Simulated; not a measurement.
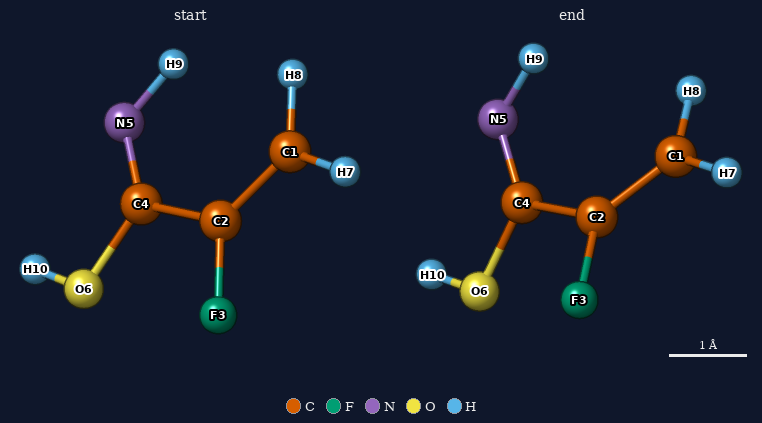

The structure of C3H4FNO before (left) and after (right) a relaxation, at one scale.

A ball-and-stick model, seen from a free direction.

The start comes from PBE-D4/def2-SVP.

All numbers below come from RKS PBE0-D4/def2-TZVP. Settings: force threshold 0.005 eV/Å; at most 150 steps.

Describe what moved and what it gained.

Answer. The largest move after the best rigid fit is that of H8, 0.43 Å. By element the largest moves are H 0.43 Å, F 0.42 Å, O 0.26 Å, N 0.17 Å, C 0.13 Å. Near-neighbour distances that change, for instance: C1–C2 1.344 → 1.322 Å, C4–N5 1.282 → 1.263 Å, C1–H7 1.098 → 1.081 Å, N5–H9 1.029 → 1.014 Å. Among other motions, groups turn about C2–C4 by about 25°. Over 20 accepted moves (24 points after the start) the energy falls by 1.57 kcal/mol. The largest force component goes from 0.9 to 0.0019 eV/Å. The line search rejected the trial steps at points 9, 10, 13, 21 of the run, counted from 0. The forces were under the threshold at step 7 (counted from 0), but the run went on from there. The run took 61 s on 4 threads of Arm Neoverse V2 (shared host).
